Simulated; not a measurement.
# States layer by layer in Ta₂CS₂ MXene monolayer

The density of states of Ta₂CS₂ MXene monolayer, projected onto the atoms of each layer (PBE-D3(BJ), 18 × 18 k-points in the plane). Symbols along the top name the layers, the dashed line is the Fermi level. The brightest or darkest 1 % of values share one colour.

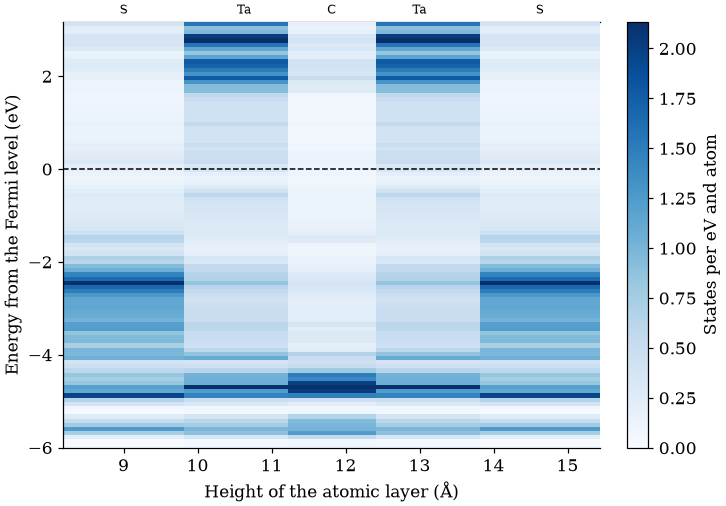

Within 1 eV of the Fermi level the Ta layers at 10.6 and 13.0 Å have the most states, 0.39 per eV and atom, and the C layer at 11.8 Å the fewest, 0.10. Only some of the empty bands were computed, so the map stops below the last of them and may lack states near its top. Spin–orbit coupling is left out. The sheet is a model: the run doesn't tell whether it can be made.

Measured cost: 23 s on 2 threads of Arm Neoverse V2, shared host (SCF, bands and DOS, PBE-D3(BJ), Ta2CS2, 5 atoms, k-mesh 18×18×1, cutoff 420 eV).
